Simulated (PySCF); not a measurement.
**C5H9N2 (charge +1): excited-state calculation**

System: C5H9N2, charge +1, SMILES Cc1c[nH+]c(C)[nH]1.
Method: TDA KT2/def2-SVPD, vertical, gas phase, core orbitals frozen in the response (PySCF 2.14.0).

The geometry comes from this level: GFN2-xTB. It belongs to a series of runs on one base structure; here: KT2/def2-SVPD; 12 states, TDA.

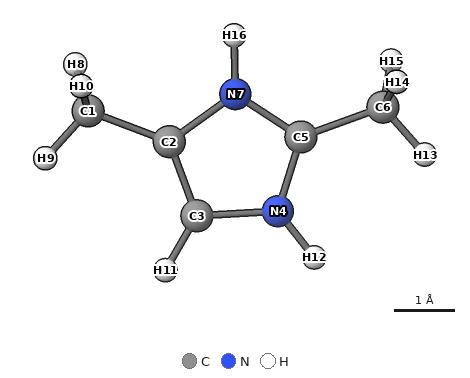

*The structure as given in the input (ball-and-stick view, seen at a tilt; atoms are numbered from 1 in the order of the input).*

## Input
```
{"job": {"kind": "uv", "xc": "KT2", "basis": "def2-SVPD", "nstates": 12, "ntriplets": 2, "tda": true}, "charge": 1, "multiplicity": 1}
C     -2.536638     0.238007    -0.096257
C     -1.119760    -0.177877    -0.089644
C     -0.536620    -1.408982    -0.112616
N      0.820401    -1.219128    -0.083655
C      1.090647     0.083723    -0.044185
C      2.423799     0.707905     0.005911
N     -0.082173     0.725500    -0.049204
H     -2.746944     0.878313    -0.951639
H     -3.181447    -0.633282    -0.146460
H     -2.776996     0.795777     0.807896
H     -0.979932    -2.382166    -0.148320
H      1.507973    -1.959797    -0.094156
H      3.204384    -0.047227    -0.010655
H      2.533757     1.301935     0.913386
H      2.568501     1.376550    -0.842416
H     -0.196550     1.729693    -0.027901
```

The first line tells a small driver script what to run in PySCF; the rest is the geometry in Å.

Launched with:
```bash
OMP_NUM_THREADS=1 python <driver script> task.json out
```

## The program's output
```
coarse grid: 13136 points
cycle   1  E = -310.2358002345  dE =  1.250e+00  |g| = 4.369e-01  |ddm| = 8.571e+00
cycle   2  E = -310.1669368410  dE =  6.886e-02  |g| = 6.656e-01  |ddm| = 2.124e+00
cycle   3  E = -310.2793095422  dE = -1.124e-01  |g| = 1.806e-01  |ddm| = 1.282e+00
cycle   4  E = -310.2880334970  dE = -8.724e-03  |g| = 3.194e-02  |ddm| = 3.627e-01
cycle   5  E = -310.2882611825  dE = -2.277e-04  |g| = 1.261e-02  |ddm| = 7.694e-02
cycle   6  E = -310.2882906027  dE = -2.942e-05  |g| = 4.802e-03  |ddm| = 3.400e-02
cycle   7  E = -310.2882958692  dE = -5.266e-06  |g| = 1.439e-03  |ddm| = 9.747e-03
final grid: 126376 points
cycle   8  E = -310.2609585157  dE = -1.517e-04  |g| = 1.412e-02  |ddm| = 4.128e-01
cycle   9  E = -310.2609001276  dE =  5.839e-05  |g| = 2.033e-02  |ddm| = 6.584e-02
cycle  10  E = -310.2610035610  dE = -1.034e-04  |g| = 5.521e-03  |ddm| = 4.806e-02
cycle  11  E = -310.2610114058  dE = -7.845e-06  |g| = 7.654e-04  |ddm| = 9.121e-03
cycle  12  E = -310.2610115367  dE = -1.309e-07  |g| = 2.378e-04  |ddm| = 3.106e-03
cycle  13  E = -310.2610115490  dE = -1.237e-08  |g| = 5.062e-05  |ddm| = 3.786e-04
cycle  14  E = -310.2610115494  dE = -3.981e-10  |g| = 2.979e-05  |ddm| = 1.467e-04
```

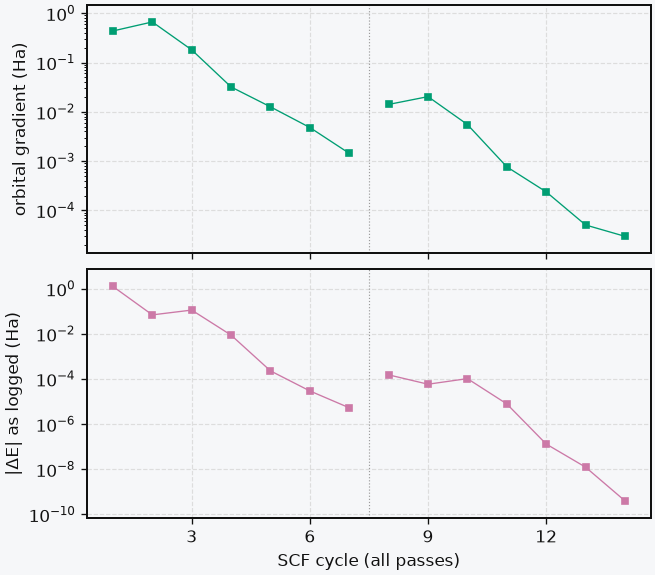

*Convergence of the self-consistent field: orbital gradient and size of the energy change against the SCF cycle. The dotted line marks the change from a coarse to the final integration grid.*

The first 7 cycles use a coarse grid, the final grid takes over at cycle 8, and the field converges after 14 cycles in all.

```
converged SCF energy = -310.2610115494

Static polarisability (au): isotropic 69.410, principal 46.231 70.408 91.592

Singlet excitations
state   eV       nm        f      main configurations
  1   5.8509    211.9   0.26859   H->L 0.91
  2   6.2317    199.0   0.00044   H->L+2 1.00
  3   7.1127    174.3   0.00005   H->L+3 1.00
  4   7.2465    171.1   0.11518   H->L+1 0.73, H-1->L 0.20
  5   7.4277    166.9   0.00259   H->L+4 0.99
  6   7.5688    163.8   0.00244   H->L+5 1.00
  7   7.9722    155.5   0.00098   H-2->L 1.00
  8   8.2565    150.2   0.00055   H->L+6 0.99
  9   8.3173    149.1   0.18245   H-1->L 0.41, H-3->L 0.40
 10   8.5819    144.5   0.00908   H->L+7 0.90, H-4->L 0.10
 11   8.6055    144.1   0.00681   H-4->L 0.87, H->L+7 0.10
 12   8.6307    143.7   0.00132   H-1->L+2 0.97

Triplet excitations (Tamm-Dancoff, eV): 4.1507 4.9201
```

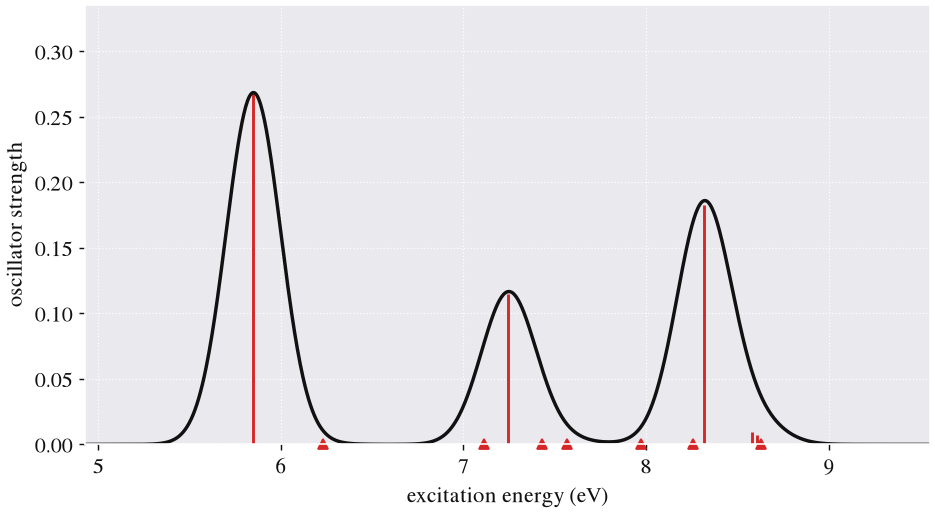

*Computed excitations as sticks (degenerate states added up, dark ones marked on the axis), with a Gaussian envelope of 0.35 eV full width at half maximum, scaled to the tallest.*

Of the 12 states the lowest lies at 5.85 eV (f = 0.269); the strongest line is at 5.85 eV, or 212 nm (f = 0.269).

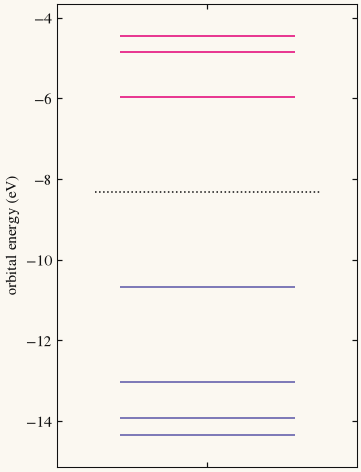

*Orbital energies near the frontier; the dotted line parts filled from empty levels, and levels within 0.02 eV of each other stand side by side.*

Highest filled −10.68 eV, lowest empty −5.98 eV, 4.70 eV apart.

## Results in brief

| quantity | value |
| --- | --- |
| outcome | converged |
| total energy | −310.261012 hartree |
| HOMO | −10.68 eV |
| LUMO | −5.98 eV |
| mean polarisability | 69.41 a.u. |
| lowest singlet excitation | 5.85 eV |
| hardware | 1 CPU thread, shared host |
| wall time | 39 s |
| peak memory | 0.73 GiB |

## Notes

Settings noted for this run: KT2/def2-SVPD; 12 states, TDA.

Hardware used: one thread of Arm Neoverse V1. The machine was shared with other jobs.
